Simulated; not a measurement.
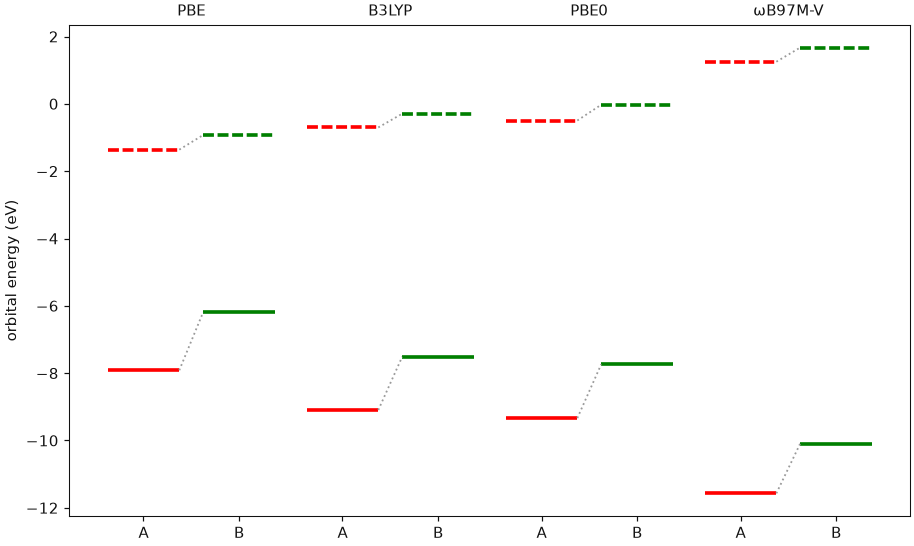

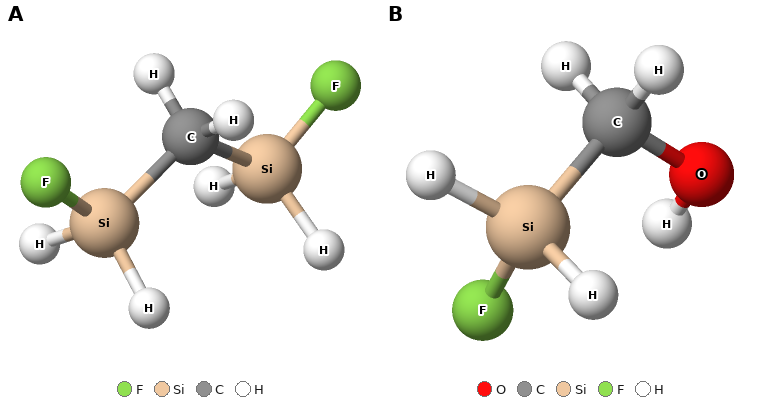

One change: A, CH₆F₂Si₂ (SMILES F[SiH2]C[SiH2]F), becomes B, CH₅FOSi (SMILES OC[SiH2]F). SiH₂F (bound through Si) on C is replaced by OH. HOMO (solid) and LUMO (dashed) computed in def2-TZVPP at PBE0-D4/def2-TZVP geometries, both minima by their frequencies, gas phase. Empty levels above zero depend strongly on the basis.

What does the change do to HOMO and LUMO?

Answer. PBE: the HOMO rises by 1.73 eV, the LUMO rises by 0.43 eV, and the separation goes from 6.55 to 5.26 eV. B3LYP: the HOMO rises by 1.58 eV, the LUMO rises by 0.41 eV, and the separation goes from 8.39 to 7.22 eV. PBE0: the HOMO rises by 1.60 eV, the LUMO rises by 0.47 eV, and the separation goes from 8.84 to 7.71 eV. ωB97M-V: the HOMO rises by 1.48 eV, the LUMO rises by 0.42 eV, and the separation goes from 12.82 to 11.76 eV.

Do the functionals agree on the effect?

Answer. They agree on the direction for both levels; the HOMO shift lies between 1.48 and 1.73 eV and the LUMO shift between 0.41 and 0.47 eV, while the separations themselves differ by up to 6.5 eV between functionals.

Note: one conformer of each flexible molecule.
